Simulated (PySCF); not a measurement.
# C₄H₈BPSSi: a tour of settings

Which settings matter for C₄H₈BPSSi (`[SiH3]PBc1cccs1`), and how do bad ones show?

The runs use PySCF 2.14.0, with density-fitted response routines of our own; the level of theory stands in each step. All values are computed, except where a source is named. Atoms count from 0, in the outputs and in this text.

### Step 1. The starting structure

16 atoms, charge 0, multiplicity 1; geometry from: GFN2-xTB.

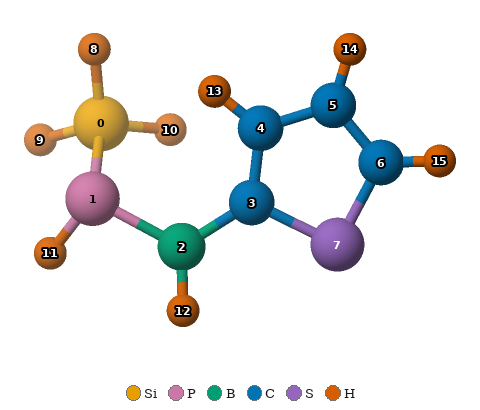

The starting geometry (silicon amber, phosphorus pink, boron teal, carbon blue, sulfur purple, hydrogen orange), atoms numbered.

### Step 2. TDDFT and polarisability: X3LYP/def2-SVP

The job: settings as JSON, then the geometry in Å.

```
{"job": {"kind": "uv", "xc": "X3LYP", "basis": "def2-SVP", "nstates": 3, "ntriplets": 0, "tda": false}, "charge": 0, "multiplicity": 1}
Si    -2.599846     0.310094    -0.406066
P     -1.919715    -0.770378     1.419884
B     -0.258756    -1.498717     1.026326
C      0.880050    -0.586652     0.579407
C      0.907345     0.785965     0.470915
C      2.131536     1.311203     0.029775
C      3.052641     0.336332    -0.212889
S      2.438219    -1.227903     0.110870
H     -2.685793     1.724988    -0.039633
H     -3.918067    -0.209874    -0.765036
H     -1.692195     0.166721    -1.548505
H     -2.712316    -1.895642     1.331772
H     -0.065125    -2.639744     1.210136
H      0.051450     1.391682     0.720684
H      2.323358     2.360686    -0.107807
H      4.059614     0.450182    -0.563760
```

Level: TDDFT X3LYP/def2-SVP, vertical, gas phase, core orbitals frozen in the response.

Command:

```sh
$ OMP_NUM_THREADS=1 python probes_run.py task.json out
```

The driver reads the jobs from task.json and runs them one after another.

Output:

```text
coarse grid: 15264 points
cycle   1  E = -1210.3065450291  dE =  1.013e+00  |g| = 3.471e-01  |ddm| = 4.456e+00
cycle   2  E = -1210.2725712184  dE =  3.397e-02  |g| = 4.830e-01  |ddm| = 1.067e+00
cycle   3  E = -1210.3421102282  dE = -6.954e-02  |g| = 1.049e-01  |ddm| = 7.181e-01
cycle   4  E = -1210.3449588351  dE = -2.849e-03  |g| = 4.156e-02  |ddm| = 1.739e-01
cycle   5  E = -1210.3453919360  dE = -4.331e-04  |g| = 1.518e-02  |ddm| = 6.015e-02
cycle   6  E = -1210.3454575019  dE = -6.557e-05  |g| = 5.300e-03  |ddm| = 2.776e-02
cycle   7  E = -1210.3454662324  dE = -8.730e-06  |g| = 1.397e-03  |ddm| = 7.681e-03
final grid: 134616 points
cycle   8  E = -1210.4889366046  dE = -2.593e-05  |g| = 4.485e-03  |ddm| = 2.758e-02
cycle   9  E = -1210.4889301095  dE =  6.495e-06  |g| = 6.646e-03  |ddm| = 1.160e-02
cycle  10  E = -1210.4889421640  dE = -1.205e-05  |g| = 6.735e-04  |ddm| = 7.517e-03
cycle  11  E = -1210.4889422840  dE = -1.200e-07  |g| = 3.159e-04  |ddm| = 1.321e-03
cycle  12  E = -1210.4889423113  dE = -2.725e-08  |g| = 8.074e-05  |ddm| = 4.208e-04
cycle  13  E = -1210.4889423129  dE = -1.589e-09  |g| = 3.584e-05  |ddm| = 1.409e-04
cycle  14  E = -1210.4889423132  dE = -3.147e-10  |g| = 1.307e-05  |ddm| = 5.192e-05
converged SCF energy = -1210.4889423132

Static polarisability (au): isotropic 119.638, principal 76.556 117.073 165.286

Singlet excitations
state   eV       nm        f      main configurations
  1   3.9772    311.7   0.22512   H->L 0.95
  2   4.6581    266.2   0.03612   H-1->L 0.96
  3   4.8751    254.3   0.10293   H-2->L 0.84, H-3->L 0.08
```

Wall time 1.9 min (1 thread of Intel Xeon at 2.50GHz, shared host); peak memory 0.72 GiB.

Frontier orbitals and where they lie:

```
orbital     eV                        atoms
 HOMO−3  -8.49   P1 35 %, Si0 22 %, B2 19 %
 HOMO−2  -7.45    P1 25 %, C3 19 %, C6 18 %
 HOMO−1  -7.25    S7 52 %, C5 23 %, C4 22 %
   HOMO  -6.52    P1 48 %, C3 15 %, C6 14 %
   LUMO  -1.96    B2 40 %, C4 15 %, C6 14 %
 LUMO+1   0.17    C6 20 %, C5 20 %, B2 14 %
 LUMO+2   0.39  Si0 27 %, P1 22 %, H11 13 %
```

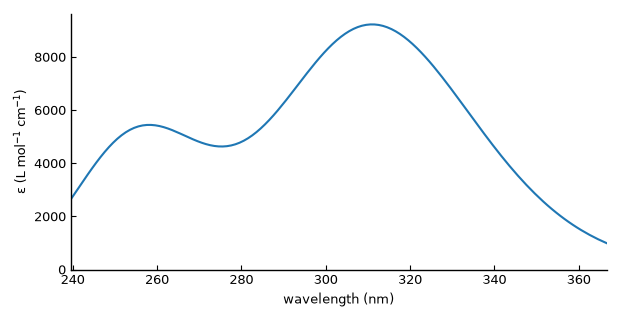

Absorption spectrum: each of the 3 states is a Gaussian band of 0.4 eV half-width at 1/e. Beyond the last state computed it falls off for lack of states.

Further results of this job:

```
           property  computed
  dipole moment (D)      1.61
polarisability (Å³)     17.73
 HOMO–LUMO gap (eV)      4.56
      −ε(HOMO) (eV)      6.52
```

### Step 3. NMR shieldings: PBE0/cc-pVDZ

The job, as its differences from that of step 2:

```diff
@@ -1,2 +1,2 @@
-{"job": {"kind": "uv", "xc": "X3LYP", "basis": "def2-SVP", "nstates": 3, "ntriplets": 0, "tda": false}, "charge": 0, "multiplicity": 1}
+{"job": {"kind": "nmr", "xc": "PBE0", "basis": "cc-pVDZ", "pop": true}, "charge": 0, "multiplicity": 1}
 Si    -2.599846     0.310094    -0.406066
```

With the program's defaults for keys left out, this is: GIAO PBE0/cc-pVDZ NMR shielding, non-relativistic, gas phase.

Output:

```text
coarse grid: 15264 points
cycle   1  E = -1210.4624171353  dE =  1.167e+00  |g| = 3.127e-01  |ddm| = 7.721e+00
cycle   2  E = -1210.4384885559  dE =  2.393e-02  |g| = 4.233e-01  |ddm| = 1.518e+00
cycle   3  E = -1210.4917015522  dE = -5.321e-02  |g| = 9.415e-02  |ddm| = 8.277e-01
cycle   4  E = -1210.4940068596  dE = -2.305e-03  |g| = 3.518e-02  |ddm| = 1.955e-01
cycle   5  E = -1210.4943140055  dE = -3.071e-04  |g| = 1.301e-02  |ddm| = 7.209e-02
cycle   6  E = -1210.4943641630  dE = -5.016e-05  |g| = 4.308e-03  |ddm| = 3.018e-02
cycle   7  E = -1210.4943699029  dE = -5.740e-06  |g| = 1.085e-03  |ddm| = 8.520e-03
final grid: 134616 points
cycle   8  E = -1210.5170856615  dE = -1.526e-05  |g| = 9.630e-03  |ddm| = 6.938e-02
cycle   9  E = -1210.5170486968  dE =  3.696e-05  |g| = 1.467e-02  |ddm| = 4.317e-02
cycle  10  E = -1210.5171125725  dE = -6.388e-05  |g| = 1.377e-03  |ddm| = 2.639e-02
cycle  11  E = -1210.5171131271  dE = -5.546e-07  |g| = 4.048e-04  |ddm| = 2.782e-03
cycle  12  E = -1210.5171131728  dE = -4.567e-08  |g| = 6.776e-05  |ddm| = 6.840e-04
cycle  13  E = -1210.5171131737  dE = -9.327e-10  |g| = 3.829e-05  |ddm| = 1.730e-04
cycle  14  E = -1210.5171131742  dE = -4.243e-10  |g| = 1.375e-05  |ddm| = 7.843e-05
converged SCF energy = -1210.5171131742

GIAO shielding tensors (ppm)
atom      isotropic    diamagn.    paramagn.     s11        s22        s33       span
  0 Si     484.901     883.061    -398.160    457.220    481.575    515.908     58.687
  1 P      600.016     971.338    -371.322    513.833    599.418    686.798    172.964
  2 B       46.006     201.414    -155.409    -34.804     36.893    135.929    170.734
  3 C       47.198     251.077    -203.879    -20.144      9.613    152.126    172.270
  4 C       60.852     256.264    -195.412    -14.310     38.758    158.108    172.418
  5 C       73.192     251.848    -178.657     -2.099     58.797    162.877    164.976
  6 C       55.456     259.483    -204.027    -39.756     49.654    156.469    196.224
  7 S      307.542    1059.948    -752.406    179.847    301.511    441.269    261.422
  8 H       27.344      30.776      -3.433     24.195     24.863     32.973      8.779
  9 H       27.507      29.488      -1.980     23.284     25.365     33.873     10.589
 10 H       27.613      31.918      -4.306     24.034     27.385     31.420      7.386
 11 H       29.480      30.308      -0.828     23.503     27.428     37.510     14.008
 12 H       23.592      30.757      -7.166     18.233     23.474     29.068     10.834
 13 H       23.971      35.972     -12.001     20.309     22.939     28.666      8.357
 14 H       24.471      30.660      -6.189     21.310     25.185     26.917      5.607
 15 H       23.848      29.833      -5.985     21.420     23.359     26.765      5.345
```

Wall time 2.3 min (1 thread of Intel Xeon at 2.50GHz, shared host); peak memory 0.88 GiB.

Shifts follow as δ = σ(reference) − σ, with reference shieldings (ppm) from runs at the same level and on the same kind of geometry: 1H TMS 31.75, 13C TMS 199.1, 29Si TMS 416.2, 31P PH3 654.4, 11B BF3·OEt2 113.3. The references are single molecules in the gas phase, so shifts against H2O, NH3, PH3, H3PO4 or CFCl3 are not on the usual liquid scales and can be off by tens of ppm. Atoms listed in one row are averaged.

```
      atoms                                          environment  σ (ppm)  δ (ppm)
         C3  substituted aromatic carbon next to the ring sulfur     47.2    151.9
         C6                  aromatic CH next to the ring sulfur     55.5    143.7
         C4                                          aromatic CH     60.9    138.3
         C5                                          aromatic CH     73.2    125.9
        H12                   hydrogen on a boron bonded to C, P    23.59     8.16
        H15   hydrogen on an aromatic CH next to the ring sulfur    23.85     7.90
        H13                           hydrogen on an aromatic CH    23.97     7.78
        H14                           hydrogen on an aromatic CH    24.47     7.28
H8, H9, H10                    hydrogen on a silicon bonded to P    27.49     4.26
        H11             hydrogen on a phosphorus bonded to B, Si    29.48     2.27
        Si0                             silicon bonded to P, 3 H    484.9    -68.7
         P1                        phosphorus bonded to B, Si, H    600.0     54.4
         B2                              boron bonded to C, P, H     46.0     67.3
         S7                                 aromatic ring sulfur      308        –
```

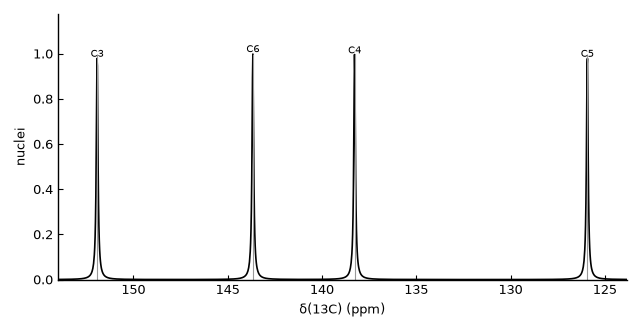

13C lines at the computed shifts, without couplings. Lines are broadened to a width of 0.10 ppm (Lorentzian).

The run also stored atomic charges by several schemes (e):

```
atoms  Mulliken    IAO  Hirshfeld  ESP fit
  Si0      0.14   0.41       0.26     0.19
   P1     -0.14  -0.01      -0.03    -0.31
   B2      0.05  -0.13       0.04     0.12
   C3     -0.16  -0.25      -0.10    -0.09
   C4      0.00  -0.14      -0.04    -0.02
   C5      0.04  -0.18      -0.07    -0.29
   C6     -0.13  -0.29      -0.06    -0.14
   S7      0.17   0.36       0.12     0.02
```

Mulliken charges:

Si0 0.14; P1 -0.14; B2 0.05; C3 -0.16; C4 0.00; C5 0.04; C6 -0.13; S7 0.17; H8 -0.03; H9 -0.02; H10 -0.02; H11 0.04; H12 -0.01; H13 0.02; H14 0.01; H15 0.05

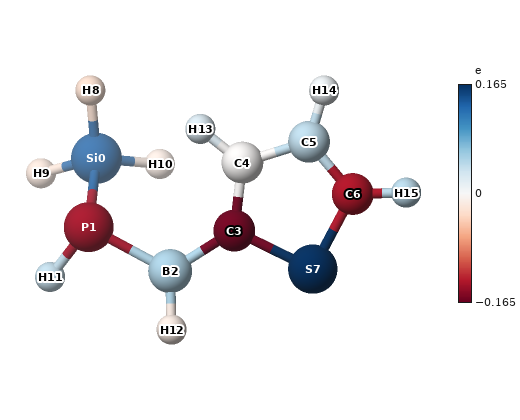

Mulliken charges, as colours on the atoms.

Mayer bond orders: Si0–P1 1.02, P1–B2 1.19, B2–C3 1.15, C3–C4 1.51, C4–C5 1.36, C5–C6 1.54, C6–S7 1.25, S7–C3 1.13.

Ring of atoms C3, C4, C5, C6, S7: NICS(0) -11.6, NICS(1) -11.3, NICS(1)zz -27.4 ppm (means of both faces).

### Step 4. NMR shieldings: CAM-B3LYP/def2-SVP

The job, as its differences from that of step 3:

```diff
@@ -1,2 +1,2 @@
-{"job": {"kind": "nmr", "xc": "PBE0", "basis": "cc-pVDZ", "pop": true}, "charge": 0, "multiplicity": 1}
+{"job": {"kind": "nmr", "xc": "CAM-B3LYP", "basis": "def2-SVP", "pop": true, "scf": {"damp": 0.2, "aux": "def2-qzvpp-jkfit"}}, "charge": 0, "multiplicity": 1}
 Si    -2.599846     0.310094    -0.406066
```

Level: GIAO CAM-B3LYP/def2-SVP NMR shielding, non-relativistic, gas phase.

Output:

```text
damping 0.20 in the first 6 cycles
final grid: 134616 points
cycle   1  E = -1210.5310246311  dE =  1.251e+00  |g| = 2.745e-01  |ddm| = 4.384e+00
cycle   2  E = -1210.5530953385  dE = -2.207e-02  |g| = 1.542e-01  |ddm| = 5.543e-01
cycle   3  E = -1210.5557563004  dE = -2.661e-03  |g| = 1.338e-01  |ddm| = 3.406e-01
cycle   4  E = -1210.5563335107  dE = -5.772e-04  |g| = 1.285e-01  |ddm| = 2.829e-01
cycle   5  E = -1210.5565792348  dE = -2.457e-04  |g| = 1.254e-01  |ddm| = 2.725e-01
cycle   6  E = -1210.5513204043  dE =  5.259e-03  |g| = 1.863e-01  |ddm| = 3.278e-01
cycle   7  E = -1210.5396500409  dE =  1.167e-02  |g| = 2.766e-01  |ddm| = 4.851e-01
cycle   8  E = -1210.5609540257  dE = -2.130e-02  |g| = 7.608e-03  |ddm| = 2.894e-01
cycle   9  E = -1210.5609672882  dE = -1.326e-05  |g| = 3.411e-03  |ddm| = 1.269e-02
cycle  10  E = -1210.5609706724  dE = -3.384e-06  |g| = 4.705e-04  |ddm| = 4.199e-03
cycle  11  E = -1210.5609707594  dE = -8.696e-08  |g| = 1.721e-04  |ddm| = 6.735e-04
cycle  12  E = -1210.5609707791  dE = -1.970e-08  |g| = 4.391e-05  |ddm| = 3.640e-04
cycle  13  E = -1210.5609707816  dE = -2.495e-09  |g| = 1.916e-05  |ddm| = 1.919e-04
cycle  14  E = -1210.5609707817  dE = -1.437e-10  |g| = 5.168e-06  |ddm| = 4.302e-05
converged SCF energy = -1210.5609707817

GIAO shielding tensors (ppm)
atom      isotropic    diamagn.    paramagn.     s11        s22        s33       span
  0 Si     482.283     880.251    -397.969    450.562    477.429    518.856     68.293
  1 P      602.356     967.786    -365.431    521.323    596.249    689.494    168.171
  2 B       40.520     201.508    -160.988    -44.644     31.005    135.198    179.842
  3 C       43.069     252.182    -209.113    -24.522      0.632    153.098    177.620
  4 C       57.349     254.761    -197.412    -20.779     34.844    157.982    178.762
  5 C       70.922     248.353    -177.431     -6.364     56.341    162.789    169.153
  6 C       49.949     256.150    -206.202    -48.833     42.681    155.999    204.832
  7 S      296.807    1056.370    -759.562    166.676    287.001    436.745    270.069
  8 H       27.514      30.796      -3.282     24.513     25.077     32.953      8.440
  9 H       27.716      29.362      -1.646     23.600     25.689     33.859     10.258
 10 H       27.866      32.116      -4.250     24.382     27.773     31.442      7.060
 11 H       29.844      30.652      -0.808     23.836     27.788     37.908     14.072
 12 H       23.769      31.572      -7.803     18.142     23.994     29.170     11.028
 13 H       24.264      36.183     -11.918     20.540     23.454     28.800      8.260
 14 H       24.793      30.610      -5.817     21.558     25.511     27.308      5.750
 15 H       24.178      29.600      -5.422     21.854     23.518     27.162      5.309
```

Wall time 2.3 min (1 thread of Intel Xeon at 2.50GHz, shared host); peak memory 1.1 GiB.

Key values: δ C3 152.1, C6 145.2, C4 137.8, C5 124.2, H12 8.07, H15 7.66 ppm.

[end of part 1 of 2]
